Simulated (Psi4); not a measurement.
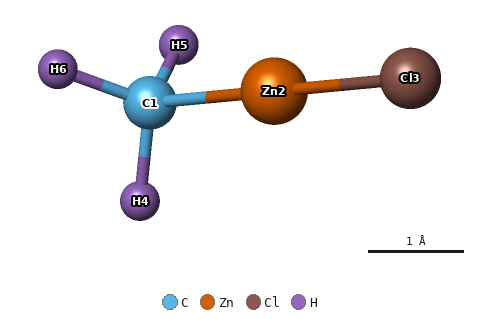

Figure 1. The structure as given in the input (ball-and-stick view, seen at a tilt; atoms are numbered from 1 in the order of the input). Sticks mark near contacts. Bond lengths as drawn: Cl–Zn 2.11 Å, C–H 1.09 Å and C–Zn 1.92 Å.

# Run report: CH3ClZn, single-point calculation

The run: single-point calculation of CH3ClZn, SMILES [CH3][Zn][Cl]. Method and program: B3LYP/def2-SVP, RKS (Psi4 1.11).

The geometry comes from this level: PBE0-D4/def2-TZVP.

## Input (input.inp)
```
memory 1600 MB

molecule {
  C     -0.475100     0.477300    -0.425100
  Zn     0.680100    -0.692100     0.575800
  Cl     1.945900    -1.973100     1.671100
  H     -1.363700    -0.061200    -0.758700
  H      0.045700     0.865500    -1.302100
  H     -0.790600     1.319600     0.192800
  symmetry c1
}

set {
  basis                   def2-SVP
  scf_type                df
  scf_initial_accelerator ediis
}

e_tot = energy("b3lyp")
print_variables()
```

Run as:
```bash
psi4 -n 1 input.inp input.out
```

## Log
```
Psi4 1.11 release

   => Loading Basis Set <=

    Name: DEF2-SVP
    Role: ORBITAL
    Keyword: BASIS

         ---------------------------------------------------------
                                   SCF
                              RKS Reference
                        1 Threads,   1525 MiB Core
         ---------------------------------------------------------

  ==> Geometry <==

    Molecular point group: c1
    Full point group: C1

    Geometry (in Angstrom), charge = 0, multiplicity = 1:

       Center              X                  Y                   Z               Mass
    ------------   -----------------  -----------------  -----------------  -----------------
         C           -1.385356865930     1.402272992549    -1.199870837225    12.000000000000
         ZN          -0.230156865930     0.232872992549    -0.198970837225    63.929142010000
         CL           1.035643134070    -1.048127007451     0.896329162775    34.968852682000
         H           -2.273956865930     0.863772992549    -1.533470837225     1.007825032230
         H           -0.864556865930     1.790472992549    -2.076870837225     1.007825032230
         H           -1.700856865930     2.244572992549    -0.581970837225     1.007825032230

  Running in c1 symmetry.

  Rotational constants: A =      5.32630  B =      0.08399  C =      0.08399 [cm^-1]
  Rotational constants: A = 159678.36169  B =   2517.83117  C =   2517.83026 [MHz]
  Nuclear repulsion =  225.391537241321629

  Charge       = 0
  Multiplicity = 1
  Electrons    = 56
  Nalpha       = 28
  Nbeta        = 28

  ==> Algorithm <==

  SCF Algorithm Type is DF.
  DIIS enabled.
  MOM disabled.
  Fractional occupation disabled.
  Guess Type is SAD.
  Energy threshold   = 1.00e-06
  Density threshold  = 1.00e-06
  Integral threshold = 1.00e-12

  ==> Primary Basis <==

  Basis Set: DEF2-SVP
    Blend: DEF2-SVP
    Number of shells: 34
    Number of basis functions: 78
    Number of Cartesian functions: 85
    Spherical Harmonics?: true
    Max angular momentum: 3

  ==> DFT Potential <==

   => LibXC <=

    Version 7.1.2

   => Composite Functional: B3LYP <=

    B3LYP Hyb-GGA Exchange-Correlation Functional

    Deriv               =              1
    GGA                 =           TRUE
    Meta                =          FALSE

    Exchange Hybrid     =           TRUE
    MP2 Hybrid          =          FALSE

   => Exchange Functionals <=

    0.0800   Slater exchange
    0.7200         Becke 88

   => Exact (HF) Exchange <=

    0.2000               HF

   => Correlation Functionals <=

    0.1900   Vosko, Wilk & Nusair (VWN5_RPA)
    0.8100   Lee, Yang & Parr

   => LibXC Density Thresholds  <==

    XC_HYB_GGA_XC_B3LYP:  1.00E-15

   => Molecular Quadrature <=

    Radial Scheme          =       TREUTLER
    Pruning Scheme         =           NONE
    Nuclear Scheme         =       TREUTLER

    Blocking Scheme        =         OCTREE
    BS radius alpha        =              1
    Pruning alpha          =              1
    Radial Points          =             75
    Spherical Points       =            302
    Total Points           =         130329
    Total Blocks           =           1042
    Max Points             =            256
    Max Functions          =             76
    Weights Tolerance      =       1.00E-15

   => Loading Basis Set <=

    Name: (DEF2-SVP AUX)
    Role: JKFIT
    Keyword: DF_BASIS_SCF

  ==> Integral Setup <==

  DFHelper Memory: AOs need 0.026 GiB; user supplied 0.926 GiB.
  SCF_SUBTYPE=INCORE selected. In-core MEM_DF algorithm will be used.
  Using in-core AOs.

  ==> MemDFJK: Density-Fitted J/K Matrices <==

    J tasked:                   Yes
    K tasked:                   Yes
    wK tasked:                   No
    Memory [MiB]:               948
    Algorithm:                 Core
    Schwarz Cutoff:           1E-12
    Mask sparsity (%):       4.2406
    Fitting Condition:        1E-10

   => Auxiliary Basis Set <=

  Basis Set: (DEF2-SVP AUX)
    Blend: DEF2-UNIVERSAL-JKFIT
    Number of shells: 139
    Number of basis functions: 521
    Number of Cartesian functions: 681
    Spherical Harmonics?: true
    Max angular momentum: 6

  Cached 100.0% of DFT collocation blocks in 0.192 [GiB].

  Minimum eigenvalue in the overlap matrix is 1.0580098305E-02.
  Reciprocal condition number of the overlap matrix is 2.1135819094E-03.
    Using symmetric orthogonalization.

  ==> Pre-Iterations <==

  SCF Guess: Superposition of Atomic Densities via on-the-fly atomic UHF (no occupation information).

   -------------------------
    Irrep   Nso     Nmo
   -------------------------
     A         78      78
   -------------------------
    Total      78      78
   -------------------------

  ==> Iterations <==

                           Total Energy        Delta E     RMS |[F,P]|

   @DF-RKS iter SAD: -2275.92461310272029   -2.27592e+03   0.00000e+00
   @DF-RKS iter   1: -2277.15361720642113   -1.22900e+00   2.99263e-02 DIIS/EDIIS
   @DF-RKS iter   2: -2234.70283204652878    4.24508e+01   6.81450e-02 DIIS/EDIIS
   @DF-RKS iter   3: -2278.63734564264951   -4.39345e+01   1.33861e-02 DIIS/EDIIS
   @DF-RKS iter   4: -2278.97501172930242   -3.37666e-01   8.13581e-03 DIIS/EDIIS
   @DF-RKS iter   5: -2279.18818155517465   -2.13170e-01   1.40335e-03 DIIS/EDIIS
   @DF-RKS iter   6: -2279.19174065087373   -3.55910e-03   4.43640e-04 DIIS/EDIIS
   @DF-RKS iter   7: -2279.19216275273038   -4.22102e-04   9.06206e-05 DIIS
   @DF-RKS iter   8: -2279.19219044923921   -2.76965e-05   4.05715e-05 DIIS
   @DF-RKS iter   9: -2279.19219298387588   -2.53464e-06   1.80717e-05 DIIS
   @DF-RKS iter  10: -2279.19219345778583   -4.73910e-07   5.85581e-06 DIIS
   @DF-RKS iter  11: -2279.19219351005313   -5.22673e-08   4.39547e-07 DIIS
  Energy and wave function converged.

  ==> Post-Iterations <==

   Electrons on quadrature grid:
      Ntotal   =   56.0000045532 ; deviation = 4.553e-06

    Orbital Energies [Eh]
    ---------------------

    Doubly Occupied:

       1A   -347.300032     2A   -101.455337     3A    -42.260301
       4A    -37.253176     5A    -37.253176     6A    -37.251851
       7A    -10.179980     8A     -9.410199     9A     -7.176074
      10A     -7.170788    11A     -7.170788    12A     -4.847720
      13A     -3.239976    14A     -3.239975    15A     -3.238786
      16A     -0.771789    17A     -0.681650    18A     -0.521031
      19A     -0.520735    20A     -0.520735    21A     -0.515491
      22A     -0.515487    23A     -0.400283    24A     -0.400258
      25A     -0.355631    26A     -0.297254    27A     -0.289760
      28A     -0.289760

    Virtual:

      29A     -0.019818    30A      0.043256    31A      0.043263
      32A      0.088341    33A      0.124170    34A      0.134460
      35A      0.134482    36A      0.360288    37A      0.453429
      38A      0.453469    39A      0.488668    40A      0.592677
      41A      0.673056    42A      0.673104    43A      0.674864
      44A      0.758612    45A      0.793695    46A      0.793703
      47A      0.815569    48A      0.815578    49A      0.894062
      50A      0.914972    51A      0.914981    52A      1.143124
      53A      1.143138    54A      1.194215    55A      1.300191
      56A      1.300202    57A      1.440182    58A      1.440215
      59A      1.529988    60A      1.591493    61A      1.766337
      62A      1.766387    63A      1.969482    64A      1.969622
      65A      2.005809    66A      2.280686    67A      2.430599
      68A      2.430613    69A      2.700449    70A      2.910294
      71A      2.910359    72A      6.496129    73A      6.496134
      74A      6.498035    75A      6.498050    76A      6.501021
      77A      6.501022    78A      6.516124

    Final Occupation by Irrep:
              A
    DOCC [    28 ]
    NA   [    28 ]
    NB   [    28 ]

  @DF-RKS Final Energy: -2279.19219351005313

   => Energetics <=

    Nuclear Repulsion Energy =            225.3915372413216289
    One-Electron Energy =               -3619.8253611322365941
    Two-Electron Energy =                1200.6075807453266862
    DFT Exchange-Correlation Energy =     -85.3659503644646946
    Empirical Dispersion Energy =           0.0000000000000000
    VV10 Nonlocal Energy =                  0.0000000000000000
    Total Energy =                      -2279.1921935100531300

Computation Completed

Properties will be evaluated at   0.000000,   0.000000,   0.000000 [a0]

Properties computed using the SCF density matrix

 Multipole Moments:

 ------------------------------------------------------------------------------------
     Multipole            Electronic (a.u.)      Nuclear  (a.u.)        Total (a.u.)
 ------------------------------------------------------------------------------------

 L = 1.  Multiply by 2.5417464519 to convert [e a0] to [Debye]
 Dipole X            :          4.0671990           -4.6303666           -0.5631676
 Dipole Y            :         -4.1175485            4.6874422            0.5698937
 Dipole Z            :          3.5249432           -4.0120150           -0.4870717
 Magnitude           :                                                    0.9376436

 ------------------------------------------------------------------------------------

	total time  =          3 seconds =       0.05 minutes

  Variable Map:
  ----------------------------------------------------------------------------
  "CURRENT ENERGY"              =>   -2279.192193510053
  "CURRENT REFERENCE ENERGY"    =>   -2279.192193510053
  "DD SOLVATION ENERGY"         =>       0.000000000000
  "DFT FUNCTIONAL TOTAL ENERGY" =>   -2279.192193510053
  "DFT TOTAL ENERGY"            =>   -2279.192193510053
  "DFT VV10 ENERGY"             =>       0.000000000000
  "DFT XC ENERGY"               =>     -85.365950364465
  "GRID ELECTRONS ALPHA"        =>      28.000002276613
  "GRID ELECTRONS BETA"         =>      28.000002276613
  "GRID ELECTRONS TOTAL"        =>      56.000004553225
  "NUCLEAR REPULSION ENERGY"    =>     225.391537241322
  "ONE-ELECTRON ENERGY"         =>   -3619.825361132237
  "PCM POLARIZATION ENERGY"     =>       0.000000000000
  "PE ENERGY"                   =>       0.000000000000
  "SCF ITERATION ENERGY"        =>   -2279.192193510053
  "SCF ITERATIONS"              =>      11.000000000000
  "SCF TOTAL ENERGY"            =>   -2279.192193510053
  "TWO-ELECTRON ENERGY"         =>    1200.607580745327
  "XC GRID RADIAL POINTS"       =>      75.000000000000
  "XC GRID SPHERICAL POINTS"    =>     302.000000000000
  "XC GRID TOTAL POINTS"        =>  130329.000000000000

  Array Variable Map:
  ----------------------------------------------------------------------------
  "CURRENT DIPOLE"              =>      -0.563167620887 ... -0.487071712875 1 by 3
  "SCF DIPOLE"                  =>      -0.563167620887 ... -0.487071712875 1 by 3
  "SCF TOTAL ENERGIES"          =>   -2275.924613102720 ... -2279.192193510053 1 by 12

    Psi4 run time: 0:00:03.42
```

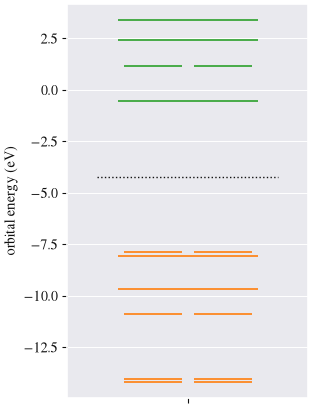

Figure 2. Orbital energies near the frontier; the dotted line parts filled from empty levels, and levels within 0.02 eV of each other stand side by side. Highest filled −7.88 eV, lowest empty −0.54 eV, 7.34 eV apart.

## Results in brief

| quantity | value |
| --- | --- |
| outcome | converged |
| total energy | −2279.192194 hartree |
| basis functions | 78 |
| HOMO | −7.88 eV |
| LUMO | −0.54 eV |
| dipole moment | 2.38 D |
| hardware | 1 thread of Intel Xeon (Sapphire Rapids), 16 GiB of memory available, shared host |
| wall time | 4.5 s |
| peak memory | 0.45 GiB |
